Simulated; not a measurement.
# How the conductance of Ti/MgO/Al changes with thickness, part 2 of 6

Aim: the conductance of Ti/MgO/Al junctions as the barrier thickens. The lower electrode is Ti hcp(0001), the upper one Al fcc(111); the barrier is MgO rock salt(111) (O and Mg faces). In the first transport cell, after relaxation, the nearest pair of electrode and barrier is Ti–O at 1.83 Å, along the normal, at the lower face and Al–Mg at 2.95 Å, at a slant, at the upper one. All share a net of side 2.93 Å, which strains the lower electrode by +0.0 %, the upper one by +2.6 % and the barrier by -2.5 %, against typed lattice constants near PBE's. The first steps treat the bulk electrodes alone.

PBE DFT, plane waves, PAW files (the session's first sound run).

So far: The structure; Layer spacing of the electrode, 2 atoms, electrode Ti hcp(0001).

## Step 3: The strained electrode, 3 atoms, electrode Al fcc(111)

System of this step: Al. Symmetry: R-3m, No. 166, trigonal system. The conventional cell has a = 2.930 Å, b = 2.930 Å, c = 6.872 Å, α = 90.00°, β = 90.00°, γ = 120.00°. Nearest to Al lie 12 Al at 2.85 to 2.93 Å.

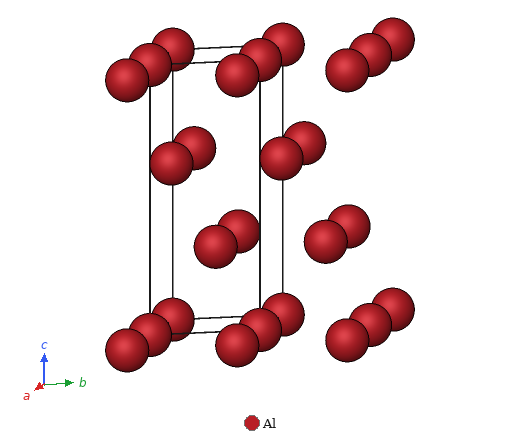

The cell of this step (aluminium red). 2×2×1 cells are drawn. Some periodic images of atoms are drawn too.

The electrode is held to the junction's net and relaxed along the normal; its spacing is used for the ideal lead layers.

Input file input.yaml:

```yaml
crystal:
  lattice:
    - [2.93, 0.0, 0.0]
    - [-1.465, 2.5374544331, 0.0]
    - [0.0, 0.0, 6.8718214839]
  atoms:
    - { symbol: Al, position: [0.0, 0.0, 0.0] }
    - { symbol: Al, position: [0.3333333333, 0.6666666667, 0.3333333333] }
    - { symbol: Al, position: [0.6666666667, 0.3333333333, 0.6666666667] }
kpoints:
  mp_grid: { grid: [18, 18, 5] }
scf:
  occupations: { method: fermi_dirac, width: 0.1 }
  max_iter: 150
hamiltonian:
  xc: pbe
relax:
  f_tol: 0.01
  max_steps: 40
  cell: { fix: [a, b, angles] }
```

Run with:

```
$ dft run input.yaml --threads 4 --pin off --max-ram 12288MiB --backend cpu --events-out ev --progress --plain --runs-dir out
```

Numbers of over 12 decimals in the logs are rounded to 6 here.

The program printed:

```text
[...]
Crystal: 3 atoms, lattice volume = 51.090 Å³
Basis set: ecut = 420 eV, 995 PW (Γ), exchange–correlation on 40×40×96 points (8 copies of the dense FFT grid, shifted against one another)
Bands: 9, of which v1, the nominal top of the filled ones, is band 5 counted from 1 (4 counted from 0)
Symmetry: 36 space group operations
[...]
k-points: 165 of 1620
[...]
SCF iter   1: F=—  HF=-1612.506212 eV  |F-HF|=—  |Δ(HF+E_count)|=         —  Δρ=7.13e-4  dr2=2.27e-4  ethr=1.77e-3  ⟨swp⟩=5.7  Hψ=26166  notcnv=0  defer=34
automatic band count: the SCF goes on with 13 bands, as 9 were too few: the levels above may hold too much charge
[...]
SCF iter   2: F=—  HF=-1612.506246 eV  |F-HF|=—  |Δ(HF+E_count)|=   3.41e-5  Δρ=4.28e-4  dr2=8.60e-5  ethr=2.53e-6  ⟨swp⟩=1.7  Hψ=3729  notcnv=0  defer=39
[...]
SCF iter   6: F=-1612.506330 eV  HF=-1612.506330 eV  |F-HF|=6.82e-13  |Δ(HF+E_count)|=  4.30e-11  Δρ=2.36e-8  dr2=1.66e-13  ethr=2.04e-12  ⟨swp⟩=1.0  Hψ=5278  notcnv=0
SCF 1 converged in 6 iterations: F = -1612.506330 eV  dr2 = 1.66e-13
[...]
relax step   1: F+E_penalty+E_count = -1612.50633045 eV  Δ(F+E_penalty+E_count) = +0.000e0 eV  max|allowed force component| = 2.657e-27 eV/Å  Δτ_max = 0.0000 Å  P = -2.170 GPa  Ω = 51.090 Å³  fix = [a, b, alpha, beta, gamma]  reactions: a -3.047, b -3.047 GPa  (6 SCF iters, dr2 threshold 1.00e-7 eV, accepted)
Crystal: 3 atoms, lattice volume = 50.939 Å³
Bands: 13, of which v1, the nominal top of the filled ones, is band 5 counted from 1 (4 counted from 0)
[...]
SCF iter   3: F=-1612.506601 eV  HF=-1612.506601 eV  |F-HF|=3.29e-9  |Δ(HF+E_count)|=   1.59e-6  Δρ=2.64e-6  dr2=2.87e-9  ethr=3.33e-9  ⟨swp⟩=3.0  Hψ=6298  notcnv=0
SCF 2 converged in 3 iterations: F = -1612.506601 eV  dr2 = 2.87e-9
relax step   2: F+E_penalty+E_count = -1612.50660050 eV  Δ(F+E_penalty+E_count) = -2.701e-4 eV  max|allowed force component| = 1.928e-27 eV/Å  Δτ_max = 0.0000 Å  P = -1.942 GPa  Ω = 50.939 Å³  energy of the carried Pulay correction = +6.473e-5 eV  fix = [a, b, alpha, beta, gamma]  reactions: a -2.904, b -2.904 GPa  (3 SCF iters, dr2 threshold 3.00e-7 eV, accepted)
[...]
SCF iter   4: F=-1612.506537 eV  HF=-1612.506537 eV  |F-HF|=5.00e-12  |Δ(HF+E_count)|=  2.84e-11  Δρ=2.26e-7  dr2=1.62e-11  ethr=1.00e-12  ⟨swp⟩=4.0  Hψ=5150  notcnv=0
SCF 3 converged in 4 iterations: F = -1612.506537 eV  dr2 = 1.62e-11
relax step   3: F+E_penalty+E_count = -1612.50653663 eV  Δ(F+E_penalty+E_count) = +6.387e-5 eV  max|allowed force component| = 1.444e-27 eV/Å  Δτ_max = 0.0000 Å  P = -1.944 GPa  Ω = 50.939 Å³  fix = [a, b, alpha, beta, gamma]  reactions: a -2.905, b -2.905 GPa  stress off target by 2.12e-2 GPa on what of the cell is left free  SCF on the basis re-selected at this cell (its energy is not comparable with the rows above)  (4 SCF iters)
basis re-selected at this cell: Δ(F+E_penalty+E_count) = +6.387e-5 eV, ΔP = -0.002 GPa vs the last step (what re-selecting the basis moved, of the pressure what is left beyond the Pulay correction that the steps carried, after the strain that the cell walked since its last selection, with what the two solves' SCF thresholds leave and, on support functions, any second-order correction that the steps lacked; it is no m [...]
SCF converged after 4 iterations
Free energy (F): -1612.506537 eV
[...]
Internal energy: -1612.467374 eV  (E = F + TS)
E sigma→0 (E₀):  -1612.486955 eV
Entropy (-TS):   -0.039163 eV (-13.054 meV/atom)
Fermi energy:    7.637292 eV
[...]
--- Stress (GPa, compression-positive) ---
       -2.904739       0.000000       0.000000
       -0.000000      -2.904739       0.000000
        0.000000       0.000000      -0.021179
  P = ⅓ Tr σ = -1.9436 GPa (-19.436 kbar)
--- Relaxed structure (2 steps of the walk, 2 accepted, 1 SCFs on fresh bases) ---
[...]
cell:  # Å, volume = 50.9391 Å³
    - [2.930000, 0, 0]
    - [-1.465000, 2.537454, 0]
    - [0, 0, 6.851496]
  atoms:
    - { symbol: Al, position: [0, 0, 0] }
    - { symbol: Al, position: [0.333333, 0.666667, 0.333333] }
    - { symbol: Al, position: [0.666667, 0.333333, 0.666667] }
```

Elapsed: 2.2 s, on 4 threads of Intel Xeon Platinum 8488C (Sapphire Rapids), shared host; peak memory 0.46 GiB.

Relaxation path:

| step | energy less that of the first step (eV) | largest force component (eV/Å) | pressure (GPa) | volume (Å³) |
| --- | --- | --- | --- | --- |
| 1 | 0.0000 | 0.0000 | -2.17 | 51.09 |
| 2 | -0.0003 | 0.0000 | -1.94 | 50.94 |
| 3* | -0.0002 | 0.0000 | -1.94 | 50.94 |

Relaxation steps marked * repeat the geometry before them on a plane-wave basis chosen anew for their cell, so energy and pressure can jump there.

Forces are held to the 36 operations that the run works with; a distortion that breaks them can't arise in this run.

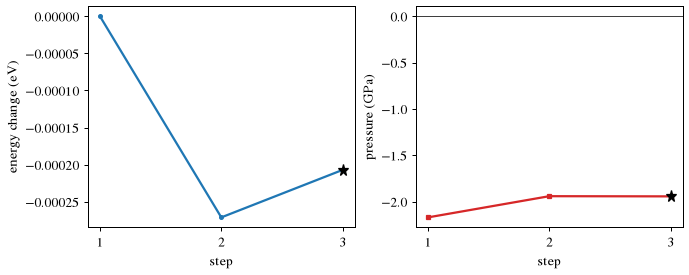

Energy and pressure along the relaxation. Stars mark steps on a basis chosen anew.

| conventional cell, symmetrised | before | after | change |
| --- | --- | --- | --- |
| a (Å) | 2.930 | 2.930 | +0.0 % |
| b (Å) | 2.930 | 2.930 | +0.0 % |
| c (Å) | 6.872 | 6.851 | -0.3 % |
| volume (Å³/atom) | 17.03 | 16.98 | -0.3 % |

Final coordinates:

```cif
data_structure
_symmetry_space_group_name_H-M 'P 1'
_symmetry_Int_Tables_number 1
_cell_length_a 2.9300
_cell_length_b 2.9300
_cell_length_c 6.8515
_cell_angle_alpha 90.000
_cell_angle_beta 90.000
_cell_angle_gamma 120.000
_cell_volume 50.94
loop_
_atom_site_label
_atom_site_type_symbol
_atom_site_fract_x
_atom_site_fract_y
_atom_site_fract_z
_atom_site_occupancy
Al1 Al 0.00000 0.00000 0.00000 1
Al2 Al 0.33333 0.66667 0.33333 1
Al3 Al 0.66667 0.33333 0.66667 1
```

Numbers from this step:

| Item | Value |
| --- | --- |
| free energy | -1612.5065 eV |
| Fermi energy | 7.637 eV |
| pressure | -1.944 GPa |

## Step 4: Relaxation

System of this step: Ti/MgO/Al. The cell holds 14 atoms: 4 Ti, 3 O, 3 Mg and 4 Al. Cell: a = 2.930 Å, b = 2.930 Å, c = 40.464 Å, α = 90.0°, β = 90.0°, γ = 120.0°. Vacuum lies along c.

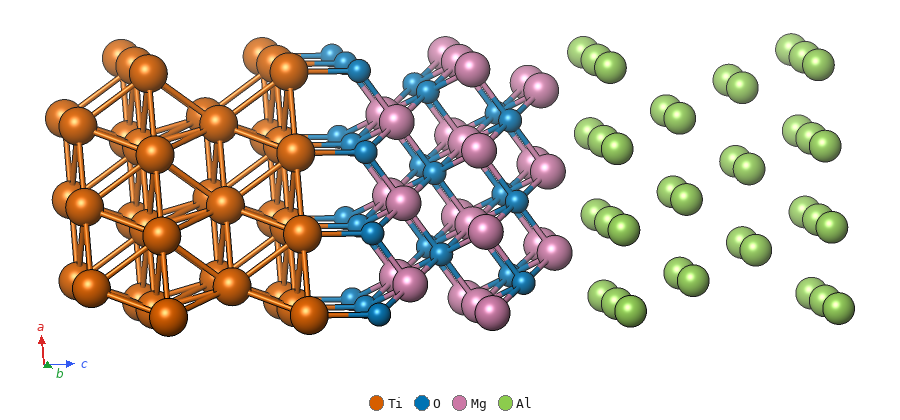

The cell of this step (titanium orange, oxygen blue, magnesium pink, aluminium green). 3×2×1 cells are drawn. Some periodic images of atoms are drawn too.

The starting distances are typed guesses, too rough for a quantity that is exponential in distance. A short slab in vacuum serves: only the barrier and the layers next to it are taken over, and later cells can add or drop layers in the barrier's middle. The dipole correction removes the field that unlike faces would set up across the vacuum.

Input file input.yaml:

```yaml
crystal:
  lattice:
    - [2.93, 0.0, 0.0]
    - [-1.465, 2.5374544331, 0.0]
    - [0.0, 0.0, 40.4643608522]
  atoms:
    - { symbol: Ti, position: [0.33333333, 0.66666667, 0.1977048403] }
    - { symbol: Ti, position: [0.0, 0.0, 0.2551628095] }
    - { symbol: Ti, position: [0.33333333, 0.66666667, 0.3126207787] }
    - { symbol: Ti, position: [0.0, 0.0, 0.3700787479] }
    - { symbol: O, position: [0.0, 0.0, 0.4271660206] }
    - { symbol: Mg, position: [0.33333333, 0.66666667, 0.4580168873] }
    - { symbol: O, position: [0.66666667, 0.33333333, 0.488867754] }
    - { symbol: Mg, position: [0.0, 0.0, 0.5197186207] }
    - { symbol: O, position: [0.33333333, 0.66666667, 0.5505694875] }
    - { symbol: Mg, position: [0.66666667, 0.33333333, 0.5814203542] }
    - { symbol: Al, position: [0.0, 0.0, 0.6324711136] }
    - { symbol: Al, position: [0.33333333, 0.66666667, 0.689079129] }
    - { symbol: Al, position: [0.66666667, 0.33333333, 0.7456871443] }
    - { symbol: Al, position: [0.0, 0.0, 0.8022951597] }
kpoints:
  mp_grid: { grid: [12, 12, 1] }
scf:
  occupations: { method: fermi_dirac, width: 0.1 }
  max_iter: 150
hamiltonian:
  xc: pbe
efield:
  axis: 3
  dipole_correction: true
relax:
  f_tol: 0.04
  max_steps: 60
output:
  forces: true
```

The program printed:

```text
[...]
Crystal: 14 atoms, lattice volume = 300.842 Å³
Basis set: ecut = 420 eV, 5787 PW (Γ), exchange–correlation on 40×40×576 points (8 copies of the dense FFT grid, shifted against one another)
Bands: 68, of which v1, the nominal top of the filled ones, is band 54 counted from 1 (53 counted from 0)
Symmetry: 6 space group operations
[...]
k-points: 19 of 144 (time reversal used)
[...]
SCF iter   1: F=—  HF=-19626.964962 eV  |F-HF|=—  |Δ(HF+E_count)|=         —  Δρ=1.19e-2  dr2=6.01e1  ethr=1.77e-3  p=-0.014 e·Å  D=-8.21e-3 V/Å  ΔV_dip=0.33 eV  dr2_dipole=7.59e1  V_vac-E_F(+/−)=4.36/4.04 eV  ⟨swp⟩=8.1  Hψ=5663  notcnv=0
efield: sawtooth ramp at fractional position 0.9500 (placed from the atoms, in the widest stretch of the axis that holds none; the zero of the levels goes with the place), width 0.1000; the density the first Hamiltonian is built on has a dipole p = -0.014 e·Å; the dipole correction subtracts the counter field D = -8.21e-3 V/Å, which shifts the + side's vacuum level by +0.33 eV against the − side's; the planar-averaged density in the ramp window peaks in size at 2.0e-4 e/Å³
[...]
SCF iter   2: F=—  HF=-19626.766805 eV  |F-HF|=—  |Δ(HF+E_count)|=   1.98e-1  Δρ=2.26e-3  dr2=3.95e-1  ethr=1.77e-3  p=0.009 e·Å  D=5.68e-3 V/Å  ΔV_dip=-0.23 eV  dr2_dipole=5.61e-1  V_vac-E_F(+/−)=4.16/4.39 eV  ⟨swp⟩=1.3  Hψ=1515  notcnv=0
[...]
SCF iter   6: F=-19626.764459 eV  HF=-19626.764476 eV  |F-HF|=1.71e-5  |Δ(HF+E_count)|=   2.08e-6  Δρ=3.84e-5  dr2=1.36e-5  ethr=3.70e-8  p=0.012 e·Å  D=7.29e-3 V/Å  ΔV_dip=-0.30 eV  dr2_dipole=9.04e-6  V_vac-E_F(+/−)=4.13/4.43 eV  ⟨swp⟩=4.1  Hψ=5168  notcnv=0
WARN: efield: at this solve's end the planar-averaged density reaches 1.63e-5 e/Å³ inside the ramp window [0.9253, 0.0747] (bound 1e-5 e/Å³); the window's nearer edge stands 4.98 Å from this solve's nearest atom along the axis. Its work functions, free energy, forces, stress, dipole, levels and responses can be off, and this figure does not tell by how much. A short vacuum, a low `basis.ecutwfc` or `basis.ecutrho_ratio` and negative occupations (`scf.occupations.method`) can put density there. See the manual's quickstart, § The vacuum guard
SCF 1 converged in 6 iterations: F = -19626.764459 eV  dr2 = 1.36e-5
[...]
relax step   1: F+E_penalty+E_count = -19626.76445893 eV  Δ(F+E_penalty+E_count) = +0.000e0 eV  max|allowed force component| = 3.703e0 eV/Å  Δτ_max = 0.0000 Å  (6 SCF iters, dr2 threshold 4.00e-5 eV, accepted)
[...]
SCF iter   1: F=—  HF=-19628.204684 eV  |F-HF|=—  |Δ(HF+E_count)|=         —  Δρ=1.40e-2  dr2=5.34e0  ethr=3.10e-3  p=0.012 e·Å  D=7.29e-3 V/Å  ΔV_dip=-0.30 eV  dr2_dipole=1.43e-1  V_vac-E_F(+/−)=4.07/4.36 eV  ⟨swp⟩=5.0  Hψ=3270  notcnv=0
efield: sawtooth ramp at fractional position 0.9500 (handed on by an earlier solve), width 0.1000; the density the first Hamiltonian is built on has a dipole p = 0.012 e·Å; the dipole correction subtracts the counter field D = 7.29e-3 V/Å, which shifts the + side's vacuum level by -0.30 eV against the − side's; the planar-averaged density in the ramp window peaks in size at 1.5e-5 e/Å³
[...]
SCF iter   2: F=—  HF=-19628.102281 eV  |F-HF|=—  |Δ(HF+E_count)|=   1.02e-1  Δρ=8.02e-3  dr2=1.02e0  ethr=3.10e-3  p=0.010 e·Å  D=6.26e-3 V/Å  ΔV_dip=-0.25 eV  dr2_dipole=7.88e-3  V_vac-E_F(+/−)=4.15/4.41 eV  ⟨swp⟩=2.2  Hψ=2123  notcnv=0
[...]
SCF iter   7: F=-19627.992863 eV  HF=-19627.992866 eV  |F-HF|=3.15e-6  |Δ(HF+E_count)|=   1.26e-5  Δρ=3.52e-5  dr2=7.22e-6  ethr=9.26e-8  p=0.012 e·Å  D=7.00e-3 V/Å  ΔV_dip=-0.28 eV  dr2_dipole=4.67e-8  V_vac-E_F(+/−)=4.13/4.41 eV  ⟨swp⟩=3.0  Hψ=4977  notcnv=0
[...]
SCF 2 converged in 7 iterations: F = -19627.992863 eV  dr2 = 7.22e-6
relax step   2: F+E_penalty+E_count = -19627.99286261 eV  Δ(F+E_penalty+E_count) = -1.228e0 eV  max|allowed force component| = 2.783e0 eV/Å  Δτ_max = 0.1977 Å  (7 SCF iters, dr2 threshold 1.00e-4 eV, accepted)
[...]
SCF iter   7: F=-19628.298963 eV  HF=-19628.298966 eV  |F-HF|=2.59e-6  |Δ(HF+E_count)|=   1.50e-5  Δρ=4.36e-5  dr2=6.66e-6  ethr=7.33e-8  p=0.012 e·Å  D=7.10e-3 V/Å  ΔV_dip=-0.29 eV  dr2_dipole=4.10e-7  V_vac-E_F(+/−)=4.13/4.41 eV  ⟨swp⟩=5.2  Hψ=4042  notcnv=0
[...]
SCF 3 converged in 7 iterations: F = -19628.298963 eV  dr2 = 6.66e-6
relax step   3: F+E_penalty+E_count = -19628.29896293 eV  Δ(F+E_penalty+E_count) = -3.061e-1 eV  max|allowed force component| = 3.037e0 eV/Å  Δτ_max = 0.1959 Å  (7 SCF iters, dr2 threshold 1.00e-4 eV, accepted)
[...]
relax step   4: F+E_penalty+E_count = -19628.57770606 eV  Δ(F+E_penalty+E_count) = -2.787e-1 eV  max|allowed force component| = 4.268e-1 eV/Å  Δτ_max = 0.1950 Å  (7 SCF iters, dr2 threshold 1.00e-4 eV, accepted)
[...]
relax step   5: F+E_penalty+E_count = -19628.60610174 eV  Δ(F+E_penalty+E_count) = -2.840e-2 eV  max|allowed force component| = 1.161e-1 eV/Å  Δτ_max = 0.1908 Å  (8 SCF iters, dr2 threshold 1.14e-5 eV, accepted)
[...]
relax step   6: F+E_penalty+E_count = -19628.61055762 eV  Δ(F+E_penalty+E_count) = -4.456e-3 eV  max|allowed force component| = 6.300e-2 eV/Å  Δτ_max = 0.0386 Å  (9 SCF iters, accepted)
[...]
relax step   7: F+E_penalty+E_count = -19628.61111878 eV  Δ(F+E_penalty+E_count) = -5.612e-4 eV  max|allowed force component| = 4.220e-2 eV/Å  Δτ_max = 0.0079 Å  (7 SCF iters, accepted)
SCF iter   1: F=—  HF=-19628.611018 eV  |F-HF|=—  |Δ(HF+E_count)|=         —  Δρ=1.85e-4  dr2=9.55e-4  ethr=2.10e-5  p=0.010 e·Å  D=6.16e-3 V/Å  ΔV_dip=-0.25 eV  dr2_dipole=8.48e-5  V_vac-E_F(+/−)=4.15/4.40 eV  ⟨swp⟩=1.0  Hψ=1653  notcnv=0
[...]
SCF iter   6: F=-19628.611176 eV  HF=-19628.611176 eV  |F-HF|=1.48e-8  |Δ(HF+E_count)|=   3.84e-8  Δρ=2.81e-6  dr2=2.10e-8  ethr=9.26e-11  p=0.010 e·Å  D=6.16e-3 V/Å  ΔV_dip=-0.25 eV  dr2_dipole=5.17e-9  V_vac-E_F(+/−)=4.15/4.40 eV  ⟨swp⟩=5.1  Hψ=4271  notcnv=0
[...]
SCF 8 converged in 6 iterations: F = -19628.611176 eV  dr2 = 2.10e-8
relax step   8: F+E_penalty+E_count = -19628.61117630 eV  Δ(F+E_penalty+E_count) = -5.752e-5 eV  max|allowed force component| = 1.300e-2 eV/Å  Δτ_max = 0.0020 Å  (6 SCF iters, accepted)
SCF converged after 6 iterations
Free energy (F): -19628.611176 eV
[...]
Internal energy: -19628.343104 eV  (E = F + TS)
E sigma→0 (E₀):  -19628.477140 eV
Entropy (-TS):   -0.268073 eV (-19.148 meV/atom)
Fermi energy:    5.494413 eV
Dipole field:    D = 0.006235 V/Å  (p = 0.010365 e·Å, saw-weighted, corrected)
Work function:   Φ+ = 4.1471 eV   Φ− = 4.3994 eV
Levels:          The Fermi level and band energies are counted from a zero that moves with the ramp; work functions are not
Vacuum region:   at the solve's end the planar-averaged density reaches 1.20e-5 e/Å³ inside the ramp window [0.9290, 0.0784] (bound 1e-5 e/Å³), and -4.26e-6 e/Å³ on another of its planes; by the running means of the window's planes the mean density over a ramp is at most 1.10e-5 e/Å³, which is held to the bound (the quickstart, § The vacuum guard, A window that rings)
[...]
--- Forces (eV/Å), atoms counted from 1 ---
  atom   1  Ti     0.00000000     0.00000000    -0.00053575
  atom   2  Ti     0.00000000     0.00000000    -0.00060847
  atom   3  Ti     0.00000000     0.00000000     0.00267097
  atom   4  Ti     0.00000000     0.00000000     0.00635461
  atom   5  O     -0.00000000     0.00000000    -0.01299982
  atom   6  Mg     0.00000000     0.00000000     0.01180454
  atom   7  O      0.00000000     0.00000000    -0.00040274
  atom   8  Mg     0.00000000     0.00000000    -0.00828437
  atom   9  O      0.00000000     0.00000000     0.00964374
  atom  10  Mg     0.00000000     0.00000000    -0.00979446
  atom  11  Al     0.00000000    -0.00000000     0.00121155
  atom  12  Al     0.00000000     0.00000000     0.00098169
  atom  13  Al     0.00000000     0.00000000     0.00024566
  atom  14  Al     0.00000000     0.00000000    -0.00028213
  max |Σ_I F_I| component: 5.02e-6 eV/Å
--- Relaxed structure (8 steps of the walk, 8 accepted, 0 SCFs on fresh bases) ---
  F+E_penalty+E_count = -19628.61117630 eV   max|allowed force component| = 1.300e-2 eV/Å
  atoms:
    - { symbol: Ti, position: [0.333333, 0.666667, 0.207643] }
    - { symbol: Ti, position: [1.5860329011842973e-17, -2.095829224085626e-17, 0.261569] }
    - { symbol: Ti, position: [0.333333, 0.666667, 0.320623] }
    - { symbol: Ti, position: [1.5860329011842973e-17, -2.095829224085626e-17, 0.378538] }
    - { symbol: O, position: [1.5860329011842973e-17, -2.095829224085626e-17, 0.423879] }
    - { symbol: Mg, position: [0.333333, 0.666667, 0.451112] }
    - { symbol: O, position: [0.666667, 0.333333, 0.483134] }
    - { symbol: Mg, position: [1.5860329011843176e-17, -2.095829224085605e-17, 0.512464] }
    - { symbol: O, position: [0.333333, 0.666667, 0.544329] }
    - { symbol: Mg, position: [0.666667, 0.333333, 0.574285] }
    - { symbol: Al, position: [1.5860329011842973e-17, -2.095829224085626e-17, 0.634066] }
    - { symbol: Al, position: [0.333333, 0.666667, 0.689999] }
    - { symbol: Al, position: [0.666667, 0.333333, 0.746014] }
    - { symbol: Al, position: [1.5860329011842973e-17, -2.095829224085626e-17, 0.803203] }
```

The job ended after 39 s (4 threads; peak memory 1 GiB).

This run has no spin polarisation, although Ti can carry a moment.

[end of part 2 of 6]

[Logs are printed without paths, hosts, clocks, repeated set-up lines and the standing remarks that a program may print on its own settings, such as how far it seeks lower states.]

[Hosts, paths, dates, database ids (printed as entryN), source tags and the programs' standing remarks are cut or masked in the printed files.]
